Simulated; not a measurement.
**H on Zr(0001): change of the work function**

Aim: the work function of Zr(0001) at several coverages of H (fcc site), and the dipole that each adsorbate carries.

Main program and level: unnamed code; plane-wave DFT, PBE, built-in PAW.

## 1. The structure

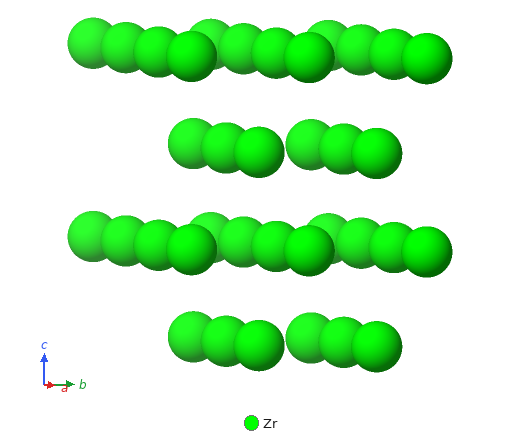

The starting structure, seen from the side, with the c axis up (zirconium green). 3×2×1 cells are drawn. Some periodic images of atoms are drawn too.

The cell holds 4 atoms: 4 Zr. Cell: a = 3.230 Å, b = 3.230 Å, c = 25.718 Å, α = 90.0°, β = 90.0°, γ = 60.0°. Vacuum lies along c.

## 2. The clean slab

The bare slab comes first, as the zero from which every change is counted. The two lowest layers are held at bulk places and the upper ones relax. The dipole correction removes the false field that a one-sided slab makes across the periodic vacuum, so each face gets a flat vacuum level of its own.

input.yaml reads:

```yaml
crystal:
  lattice:
    - [3.23, 0.0, 0.0]
    - [1.615, 2.7972620542, 0.0]
    - [0.0, 0.0, 25.718085]
  atoms:
    - { symbol: Zr, position: [0.6666666667, 0.6666666667, 0.3499482951] }
    - { symbol: Zr, position: [0.0, 0.0, 0.449982765] }
    - { symbol: Zr, position: [0.6666666667, 0.6666666667, 0.550017235] }
    - { symbol: Zr, position: [0.0, 0.0, 0.6500517049] }
kpoints:
  mp_grid: { grid: [12, 12, 1] }
hamiltonian:
  xc: pbe
scf:
  occupations: { method: fermi_dirac, width: 0.1 }
  convergence: { dr2_threshold: 1.0e-08 }
efield:
  axis: 3
  dipole_correction: true
  ramp_position: 0.97
  ramp_width: 0.06
relax:
  f_tol: 0.02
  max_steps: 60
  constraints: [{ sites: [0, 1] }]
output:
  write_potential: true
  write_density: true
  volumetric_format: npy
```

Run with:

```
$ dft run input.yaml --threads 4 --pin off --max-ram 16384MiB --backend cpu --events-out ev --progress --plain --runs-dir out
```

Numbers of over 12 decimals in the logs are rounded to 6 here.

Output:

```text
Engine: dft, aarch64-unknown-linux-gnu
Pseudopotentials: kind: paw
Pseudopotential: Zr, paw, valence charge 12, recommended cutoff 420 eV (normal), Zr.paw
Functional definition: PBE
  parameter kappa = 0.804
  parameter beta = 0.066725
  exchange = pbe_x(kappa = kappa, mu = beta*pi^2/3)
  correlation = pbe_c(beta = beta)
Crystal: 4 atoms, lattice volume = 232.367 Å³
Basis set: ecut = 420 eV, 4609 PW (Γ), exchange–correlation on 48×48×360 points (8 copies of the dense FFT grid, shifted against one another)
Bands: 29, of which v1, the nominal top of the filled ones, is band 24 counted from 1 (23 counted from 0)
Symmetry: 6 space group operations
k-points: 19 of 144 (time reversal used)
Non-local potential: Zr, projectors of the file, l = 0: 3, l = 1: 2, l = 2: 2, l = 3: 2
PAW form: soft (Blöchl's): semilocal exchange-correlation on the pseudo side does not see the compensation charge
PAW one-centre angular grid: Zr, 590 points (default); XC on 64 Gauss nodes
Initial density: superposition of atomic densities (neutral atoms: chi_scale 0, normalization atom), corrected by the library's trained network
Initial wavefunctions: pseudopotential atomic-orbital guess
Functional: x = pbe(κ = 0.804, μ = 0.219515), c = pbe(β = 0.066725)
SCF iter   1: F=—  HF=-16733.557492 eV  |F-HF|=—  |Δ(HF+E_count)|=         —  Δρ=4.44e-3  dr2=5.33e-1  ethr=1.77e-3  p=-0.000 e·Å  D=-3.08e-14 V/Å  ΔV_dip=0.00 eV  dr2_dipole=1.07e-7  V_vac-E_F(+/−)=4.13/4.13 eV  ⟨swp⟩=5.6  Hψ=5350  notcnv=0
efield: sawtooth ramp at fractional position 0.9700 (set: `efield.ramp_position`, or a place that a band, a saddle search or an elastic batch's reference lends), width 0.0600; the density the first Hamiltonian is built on has a dipole p = -0.000 e·Å; the dipole correction subtracts the counter field D = -3.08e-14 V/Å, which shifts the + side's vacuum level by +0.00 eV against the − side's; the planar-averaged density in the ramp window peaks in size at 2.6e-5 e/Å³
automatic band count: the SCF goes on with 34 bands, as 29 were too few: the levels above may hold too much charge
preconditioner: auto → LDOS  [metal: Δε(μ)=0.039 eV  Ē_g=3.166 eV  σ=0.100 eV  W_gap=0.10  n_scr=16 (ndim 8)  ℏωp=9.7 eV  f_vac=0.521  D(μ)=7.16/eV (n_scr^D=48)  β→1.0]
SCF iter   2: F=—  HF=-16733.547518 eV  |F-HF|=—  |Δ(HF+E_count)|=   9.97e-3  Δρ=1.07e-3  dr2=7.25e-3  ethr=1.11e-3  p=0.000 e·Å  D=1.44e-5 V/Å  ΔV_dip=-0.00 eV  dr2_dipole=5.05e-9  V_vac-E_F(+/−)=4.15/4.15 eV  ⟨swp⟩=1.6  Hψ=814  notcnv=0
SCF iter   3: F=—  HF=-16733.548011 eV  |F-HF|=—  |Δ(HF+E_count)|=   4.93e-4  Δρ=4.15e-4  dr2=2.47e-3  ethr=1.51e-5  p=0.000 e·Å  D=3.77e-6 V/Å  ΔV_dip=-0.00 eV  dr2_dipole=2.22e-8  V_vac-E_F(+/−)=4.17/4.17 eV  ⟨swp⟩=2.7  Hψ=1033  notcnv=0
SCF iter   4: F=—  HF=-16733.548012 eV  |F-HF|=—  |Δ(HF+E_count)|=   1.52e-6  Δρ=1.52e-4  dr2=1.70e-4  ethr=5.15e-6  p=0.000 e·Å  D=2.33e-6 V/Å  ΔV_dip=-0.00 eV  dr2_dipole=5.95e-9  V_vac-E_F(+/−)=4.17/4.17 eV  ⟨swp⟩=1.5  Hψ=817  notcnv=0
SCF iter   5: F=—  HF=-16733.548028 eV  |F-HF|=—  |Δ(HF+E_count)|=   1.60e-5  Δρ=4.96e-5  dr2=8.65e-6  ethr=3.55e-7  p=0.000 e·Å  D=5.99e-7 V/Å  ΔV_dip=-0.00 eV  dr2_dipole=1.25e-10  V_vac-E_F(+/−)=4.18/4.18 eV  ⟨swp⟩=2.2  Hψ=881  notcnv=0
SCF iter   6: F=—  HF=-16733.547888 eV  |F-HF|=—  |Δ(HF+E_count)|=   1.41e-4  Δρ=1.68e-5  dr2=1.31e-6  ethr=1.80e-8  p=0.000 e·Å  D=4.17e-7 V/Å  ΔV_dip=-0.00 eV  dr2_dipole=6.41e-11  V_vac-E_F(+/−)=4.18/4.18 eV  ⟨swp⟩=2.1  Hψ=956  notcnv=0
SCF iter   7: F=—  HF=-16733.547888 eV  |F-HF|=—  |Δ(HF+E_count)|=   6.91e-7  Δρ=5.91e-6  dr2=1.27e-7  ethr=2.73e-9  p=0.000 e·Å  D=1.54e-7 V/Å  ΔV_dip=-0.00 eV  dr2_dipole=2.77e-11  V_vac-E_F(+/−)=4.18/4.18 eV  ⟨swp⟩=2.0  Hψ=906  notcnv=0
SCF iter   8: F=-16733.547888 eV  HF=-16733.547888 eV  |F-HF|=4.81e-8  |Δ(HF+E_count)|=   6.78e-8  Δρ=1.61e-6  dr2=6.81e-9  ethr=2.08e-11  p=0.000 e·Å  D=8.39e-8 V/Å  ΔV_dip=-0.00 eV  dr2_dipole=3.85e-12  V_vac-E_F(+/−)=4.18/4.18 eV  ⟨swp⟩=7.9  Hψ=4633  notcnv=0
SCF 1 converged in 8 iterations: F = -16733.547888 eV  dr2 = 6.81e-9
  greatest PAW one-centre occupation: 0.996 electrons in one spin orbital (limit 2), on the Zr atom at site 0 (counted from 0), in its partial waves of l = 0
relax step   1: F+E_penalty+E_count = -16733.54788850 eV  Δ(F+E_penalty+E_count) = +0.000e0 eV  max|allowed force component| = 6.086e-1 eV/Å  Δτ_max = 0.0000 Å  (8 SCF iters, accepted)
Bands: 34, of which v1, the nominal top of the filled ones, is band 24 counted from 1 (23 counted from 0)
Initial density: handed on by an earlier stage of this run
Initial wavefunctions: those handed on with the density
SCF iter   1: F=—  HF=-16733.682250 eV  |F-HF|=—  |Δ(HF+E_count)|=         —  Δρ=8.16e-3  dr2=2.95e0  ethr=3.10e-3  p=0.000 e·Å  D=2.63e-8 V/Å  ΔV_dip=-0.00 eV  dr2_dipole=4.96e-1  V_vac-E_F(+/−)=4.17/4.17 eV  ⟨swp⟩=3.9  Hψ=1617  notcnv=1
efield: sawtooth ramp at fractional position 0.9700 (set: `efield.ramp_position`, or a place that a band, a saddle search or an elastic batch's reference lends), width 0.0600; the density the first Hamiltonian is built on has a dipole p = 0.000 e·Å; the dipole correction subtracts the counter field D = 2.63e-8 V/Å, which shifts the + side's vacuum level by -0.00 eV against the − side's; the planar-averaged density in the ramp window peaks in size at 6.6e-7 e/Å³
preconditioner: auto → LDOS  [metal: Δε(μ)=0.013 eV  Ē_g=3.209 eV  σ=0.100 eV  W_gap=0.03  n_scr=16 (ndim 8)  ℏωp=9.7 eV  f_vac=0.523  D(μ)=6.61/eV (n_scr^D=36)  β→1.0]
SCF iter   2: F=—  HF=-16733.583618 eV  |F-HF|=—  |Δ(HF+E_count)|=   9.86e-2  Δρ=3.85e-3  dr2=1.51e-1  ethr=3.10e-3  p=0.006 e·Å  D=4.52e-3 V/Å  ΔV_dip=-0.12 eV  dr2_dipole=7.53e-3  V_vac-E_F(+/−)=4.08/4.19 eV  ⟨swp⟩=2.1  Hψ=1007  notcnv=0
SCF iter   3: F=—  HF=-16733.575182 eV  |F-HF|=—  |Δ(HF+E_count)|=   8.44e-3  Δρ=1.72e-3  dr2=3.30e-2  ethr=3.14e-4  p=0.002 e·Å  D=1.91e-3 V/Å  ΔV_dip=-0.05 eV  dr2_dipole=1.60e-3  V_vac-E_F(+/−)=4.14/4.19 eV  ⟨swp⟩=2.1  Hψ=1085  notcnv=0
SCF iter   4: F=—  HF=-16733.570450 eV  |F-HF|=—  |Δ(HF+E_count)|=   4.73e-3  Δρ=3.20e-4  dr2=1.62e-3  ethr=6.87e-5  p=0.003 e·Å  D=2.32e-3 V/Å  ΔV_dip=-0.06 eV  dr2_dipole=6.30e-4  V_vac-E_F(+/−)=4.12/4.18 eV  ⟨swp⟩=2.2  Hψ=884  notcnv=0
SCF iter   5: F=—  HF=-16733.570491 eV  |F-HF|=—  |Δ(HF+E_count)|=   4.15e-5  Δρ=8.70e-5  dr2=4.19e-5  ethr=3.38e-6  p=0.003 e·Å  D=2.22e-3 V/Å  ΔV_dip=-0.06 eV  dr2_dipole=8.73e-12  V_vac-E_F(+/−)=4.13/4.18 eV  ⟨swp⟩=1.8  Hψ=842  notcnv=0
[...]
SCF iter   2: F=—  HF=-16733.588226 eV  |F-HF|=—  |Δ(HF+E_count)|=   1.75e-2  Δρ=1.52e-3  dr2=1.85e-2  ethr=1.00e-3  p=0.000 e·Å  D=1.96e-4 V/Å  ΔV_dip=-0.01 eV  dr2_dipole=1.41e-3  V_vac-E_F(+/−)=4.18/4.18 eV  ⟨swp⟩=2.1  Hψ=746  notcnv=0
SCF iter   3: F=—  HF=-16733.587671 eV  |F-HF|=—  |Δ(HF+E_count)|=   5.55e-4  Δρ=9.07e-4  dr2=7.70e-3  ethr=3.86e-5  p=0.002 e·Å  D=1.21e-3 V/Å  ΔV_dip=-0.03 eV  dr2_dipole=1.55e-4  V_vac-E_F(+/−)=4.15/4.18 eV  ⟨swp⟩=2.0  Hψ=1095  notcnv=0
SCF iter   4: F=—  HF=-16733.586446 eV  |F-HF|=—  |Δ(HF+E_count)|=   1.23e-3  Δρ=2.74e-4  dr2=8.39e-4  ethr=1.60e-5  p=0.001 e·Å  D=8.17e-4 V/Å  ΔV_dip=-0.02 eV  dr2_dipole=2.72e-5  V_vac-E_F(+/−)=4.16/4.18 eV  ⟨swp⟩=2.4  Hψ=905  notcnv=0
SCF iter   5: F=—  HF=-16733.586352 eV  |F-HF|=—  |Δ(HF+E_count)|=   9.43e-5  Δρ=8.20e-5  dr2=6.18e-5  ethr=1.75e-6  p=0.001 e·Å  D=5.20e-4 V/Å  ΔV_dip=-0.01 eV  dr2_dipole=1.67e-7  V_vac-E_F(+/−)=4.17/4.18 eV  ⟨swp⟩=2.2  Hψ=858  notcnv=0
SCF iter   6: F=—  HF=-16733.586339 eV  |F-HF|=—  |Δ(HF+E_count)|=   1.30e-5  Δρ=1.74e-5  dr2=2.75e-6  ethr=1.29e-7  p=0.001 e·Å  D=4.48e-4 V/Å  ΔV_dip=-0.01 eV  dr2_dipole=4.52e-8  V_vac-E_F(+/−)=4.17/4.18 eV  ⟨swp⟩=2.4  Hψ=943  notcnv=0
SCF iter   7: F=—  HF=-16733.586204 eV  |F-HF|=—  |Δ(HF+E_count)|=   1.35e-4  Δρ=3.61e-6  dr2=7.09e-8  ethr=5.73e-9  p=0.001 e·Å  D=4.12e-4 V/Å  ΔV_dip=-0.01 eV  dr2_dipole=1.38e-8  V_vac-E_F(+/−)=4.17/4.18 eV  ⟨swp⟩=2.2  Hψ=939  notcnv=0
SCF iter   8: F=-16733.586204 eV  HF=-16733.586204 eV  |F-HF|=4.09e-9  |Δ(HF+E_count)|=   3.16e-8  Δρ=1.22e-6  dr2=9.28e-9  ethr=2.08e-11  p=0.001 e·Å  D=4.07e-4 V/Å  ΔV_dip=-0.01 eV  dr2_dipole=1.17e-9  V_vac-E_F(+/−)=4.17/4.18 eV  ⟨swp⟩=9.7  Hψ=4356  notcnv=0
SCF 3 converged in 8 iterations: F = -16733.586204 eV  dr2 = 9.28e-9
relax step   3: F+E_penalty+E_count = -16733.58620364 eV  Δ(F+E_penalty+E_count) = -1.585e-2 eV  max|allowed force component| = 5.321e-2 eV/Å  Δτ_max = 0.0631 Å  (8 SCF iters, accepted)
SCF iter   1: F=—  HF=-16733.587053 eV  |F-HF|=—  |Δ(HF+E_count)|=         —  Δρ=4.83e-4  dr2=5.16e-3  ethr=3.16e-4  p=0.001 e·Å  D=4.07e-4 V/Å  ΔV_dip=-0.01 eV  dr2_dipole=1.05e-5  V_vac-E_F(+/−)=4.17/4.18 eV  ⟨swp⟩=2.0  Hψ=1029  notcnv=0
efield: sawtooth ramp at fractional position 0.9700 (set: `efield.ramp_position`, or a place that a band, a saddle search or an elastic batch's reference lends), width 0.0600; the density the first Hamiltonian is built on has a dipole p = 0.001 e·Å; the dipole correction subtracts the counter field D = 4.07e-4 V/Å, which shifts the + side's vacuum level by -0.01 eV against the − side's; the planar-averaged density in the ramp window peaks in size at 5.7e-7 e/Å³
preconditioner: auto → LDOS  [metal: Δε(μ)=0.004 eV  Ē_g=3.183 eV  σ=0.100 eV  W_gap=0.01  n_scr=16 (ndim 8)  ℏωp=9.7 eV  f_vac=0.522  D(μ)=6.82/eV (n_scr^D=48)  β→1.0]
SCF iter   2: F=—  HF=-16733.586760 eV  |F-HF|=—  |Δ(HF+E_count)|=   2.92e-4  Δρ=2.72e-4  dr2=1.00e-3  ethr=1.08e-5  p=0.001 e·Å  D=9.51e-4 V/Å  ΔV_dip=-0.02 eV  dr2_dipole=2.26e-5  V_vac-E_F(+/−)=4.15/4.18 eV  ⟨swp⟩=2.1  Hψ=911  notcnv=0
SCF iter   3: F=—  HF=-16733.586702 eV  |F-HF|=—  |Δ(HF+E_count)|=   5.86e-5  Δρ=8.73e-5  dr2=6.36e-5  ethr=2.09e-6  p=0.001 e·Å  D=6.71e-4 V/Å  ΔV_dip=-0.02 eV  dr2_dipole=7.28e-7  V_vac-E_F(+/−)=4.16/4.18 eV  ⟨swp⟩=2.1  Hψ=839  notcnv=0
SCF iter   4: F=—  HF=-16733.586682 eV  |F-HF|=—  |Δ(HF+E_count)|=   1.96e-5  Δρ=2.43e-5  dr2=2.38e-6  ethr=1.32e-7  p=0.001 e·Å  D=6.62e-4 V/Å  ΔV_dip=-0.02 eV  dr2_dipole=5.94e-9  V_vac-E_F(+/−)=4.16/4.18 eV  ⟨swp⟩=2.1  Hψ=1056  notcnv=0
SCF iter   5: F=—  HF=-16733.586552 eV  |F-HF|=—  |Δ(HF+E_count)|=   1.30e-4  Δρ=6.36e-6  dr2=2.66e-7  ethr=4.97e-9  p=0.001 e·Å  D=6.28e-4 V/Å  ΔV_dip=-0.02 eV  dr2_dipole=1.02e-11  V_vac-E_F(+/−)=4.16/4.18 eV  ⟨swp⟩=2.1  Hψ=870  notcnv=0
SCF iter   6: F=—  HF=-16733.586552 eV  |F-HF|=—  |Δ(HF+E_count)|=   9.85e-8  Δρ=2.51e-6  dr2=6.71e-8  ethr=5.53e-10  p=0.001 e·Å  D=6.03e-4 V/Å  ΔV_dip=-0.02 eV  dr2_dipole=4.48e-9  V_vac-E_F(+/−)=4.16/4.18 eV  ⟨swp⟩=2.4  Hψ=942  notcnv=0
SCF iter   7: F=-16733.586552 eV  HF=-16733.586552 eV  |F-HF|=1.46e-9  |Δ(HF+E_count)|=   6.63e-9  Δρ=9.70e-7  dr2=6.97e-9  ethr=2.08e-11  p=0.001 e·Å  D=5.86e-4 V/Å  ΔV_dip=-0.02 eV  dr2_dipole=4.64e-10  V_vac-E_F(+/−)=4.16/4.18 eV  ⟨swp⟩=6.9  Hψ=4304  notcnv=0
SCF 4 converged in 7 iterations: F = -16733.586552 eV  dr2 = 6.97e-9
relax step   4: F+E_penalty+E_count = -16733.58655243 eV  Δ(F+E_penalty+E_count) = -3.488e-4 eV  max|allowed force component| = 8.148e-3 eV/Å  Δτ_max = 0.0117 Å  (7 SCF iters, accepted)
NSCF: frozen V_eff on 19 k-points
the band table was solved once a step of the walk had ended and its energy, with any forces and stress, was formed, with the checks that follow a solve (2926 applications of the Hamiltonian). They found nothing against the state; the energy, forces and stress were not computed again (output.eigenvalues in the input reference)
WARN: The input density's exchange-correlation potential varies sharply where the density is thin. Do not read a vacuum level from v_tot or v_xc, or from such a field of the output density. On a cell that repeats whose density bears no net charge and no dipole along the vacuum's axis use v_es (v_loc + v_h of the components); under efield.dipole_correction with no amplitude use v_es + v_field, which holds any external [...]
SCF converged after 7 iterations
Free energy (F): -16733.586552 eV
Harris-Foulkes:  -16733.586552 eV  (|F-HF|=1.46e-9)
Internal energy: -16733.365929 eV  (E = F + TS)
E sigma→0 (E₀):  -16733.476241 eV
Entropy (-TS):   -0.220623 eV (-55.156 meV/atom)
Fermi energy:    3.221640 eV
Dipole field:    D = 0.000559 V/Å  (p = 0.000718 e·Å, saw-weighted, corrected)
Work function:   Φ+ = 4.1653 eV   Φ− = 4.1797 eV
Levels:          The Fermi level and band energies are counted from a zero that moves with the ramp; work functions are not
--- Per-component energies (eV) ---
  E_band       = -903.791514
  E_kinetic    = 1326.002279
  E_local      = -39066.160198  (includes V_loc(G=0)·N_el)
  E_nonlocal   = 323.579393
  E_hartree    = 18796.930185
  E_xc         = -642.831300
  E_vxc        = -758.598660  (∫ρ·V_xc dr)
  E_paw        = -11816.668412  (= ΣΔE_a)
  E_vpaw       = -322.475559  (= ΣTr[D̂ρ^β])
  E_aug_tail   = 0.000098  (compensation charges beyond the density's cutoff)
  E_efield     = 0.000000  (sawtooth field / dipole correction)
  E_vefield    = -0.000443  (∫n·V_field dr)
  E_ewald      = 14345.782025
  E_smearing   = -0.220623  (= −TS)
  E_closure    = 0.000000  (closes the sum)
  Σ components = -16733.586552   (vs F -16733.586552, Δ=0.00e0)
--- Forces (eV/Å), atoms counted from 1 ---
  atom   1  Zr     0.00000000    -0.00000000     0.45026778
  atom   2  Zr    -0.00000000     0.00000000    -0.44766616
  atom   3  Zr     0.00000000    -0.00000000    -0.00814794
  atom   4  Zr     0.00000000     0.00000000     0.00554617
  max |Σ_I F_I| component: 1.43e-7 eV/Å
--- Band table (eV; the first three rows and the last of 19) ---
  k-point 0: bands = [... 20 lower, 2.9732, 3.2750, 3.7893, 3.8564, 3.9939, 3.9939, 4.0865, 4.0865, ... 6 higher]
  k-point 1: bands = [... 20 lower, 2.8778, 3.2564, 3.5627, 3.6203, 3.8534, 3.9788, 4.1411, 4.2093, ... 6 higher]
  k-point 2: bands = [... 20 lower, 2.5727, 2.9194, 3.0801, 3.3553, 3.5026, 3.6525, 4.0458, 4.2786, ... 6 higher]
  k-point 18: bands = [... 20 lower, 2.1808, 2.4031, 2.4729, 3.2680, 3.2803, 3.3333, 3.3858, 3.4952, ... 6 higher]
--- Relaxed structure (4 steps of the walk, 4 accepted, 0 SCFs on fresh bases) ---
  F+E_penalty+E_count = -16733.58655243 eV   max|allowed force component| = 8.148e-3 eV/Å
  atoms:
    - { symbol: Zr, position: [0.666667, 0.666667, 0.3499482951] }
    - { symbol: Zr, position: [0.0, 0.0, 0.449982765] }
    - { symbol: Zr, position: [0.666667, 0.666667, 0.553889] }
    - { symbol: Zr, position: [-1.312544850788687e-18, -4.428137159959304e-19, 0.648750] }
```

It took 13 s on 4 threads of Arm Neoverse V1, shared host; peak memory 0.57 GiB; 50 s of CPU time.

Step by step:

```csv
step,energy less that of the first step (eV),largest force component (eV/Å)
1,0.0000,0.6086
2,-0.0225,0.4689
3,-0.0383,0.0532
4,-0.0387,0.0081
```

Forces are held to the 6 operations that the run works with; a distortion that breaks them can't arise in this run.

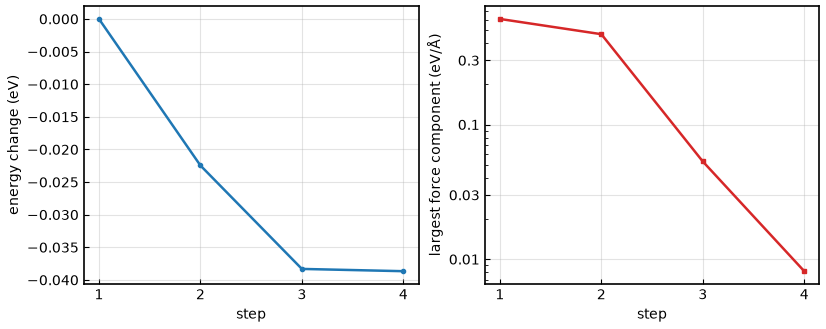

Energy and largest force along the relaxation.

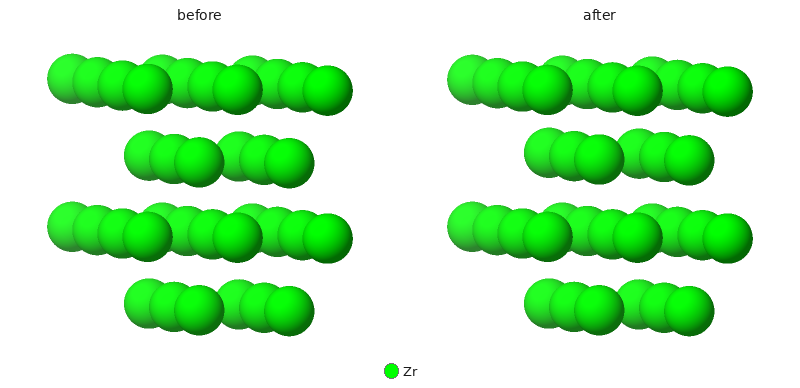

Before and after, at one scale.

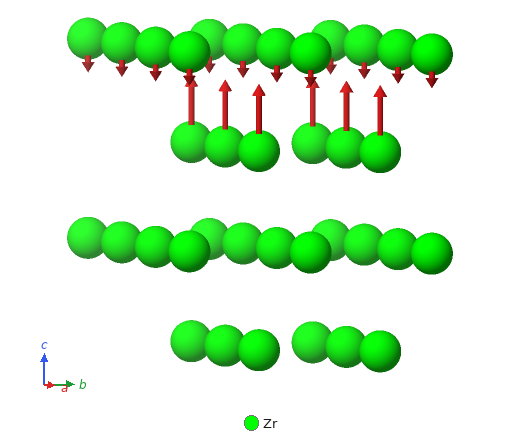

Displacements in the relaxation, exaggerated; the longest in the cell stands for 0.10 Å. 3×2×1 cells are drawn. Some periodic images of atoms are drawn too.

The atoms that moved most (Å):

```
atom     dx     dy      dz  length
 Zr3  0.000  0.000   0.100   0.100
 Zr4  0.000  0.000  -0.033   0.033
```

This step gave:

```yaml
energy_at_zero_smearing: -16733.4762 eV
work_function_upper_face: 4.165 eV
dipole_along_the_normal: 7.18e-4 e·Å
```

Running mean over 2.573 Å of the planar mean; the ramp of the sawtooth is left out. The electron's electrostatic potential energy less the Fermi level by z:

```csv
z (Å),electron's electrostatic potential energy less the Fermi level (eV)
4,4.18
6,3.92
8,-5.14
10,-8.32
12,-8.16
14,-8.25
16,-9.04
18,-2.56
20,4.03
22,4.16
```

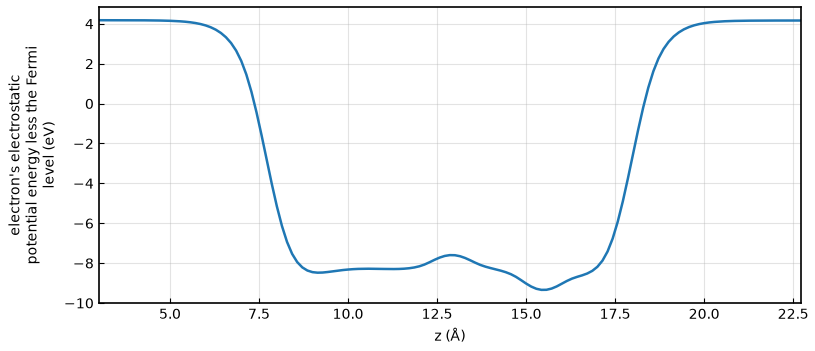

Electron's electrostatic potential energy less the Fermi level against z.

The relaxation took 4 steps and lowered the energy by 0.039 eV; the largest force on the free atoms ends at 0.0081 eV/Å.

The work function of the upper face is 4.17 eV.

[end of part 1 of 4]

[Logs are printed without paths, hosts, clocks, repeated set-up lines and the standing remarks that a program may print on its own settings, such as how far it seeks lower states.]

[Hosts, paths, dates, database ids (printed as entryN), source tags and the programs' standing remarks are cut or masked in the printed files.]

[Maps of the electrostatic potential energy from the program leave out the sawtooth potential of an applied field or a dipole correction, so their vacuum need not be flat; planar profiles and work functions include it.]
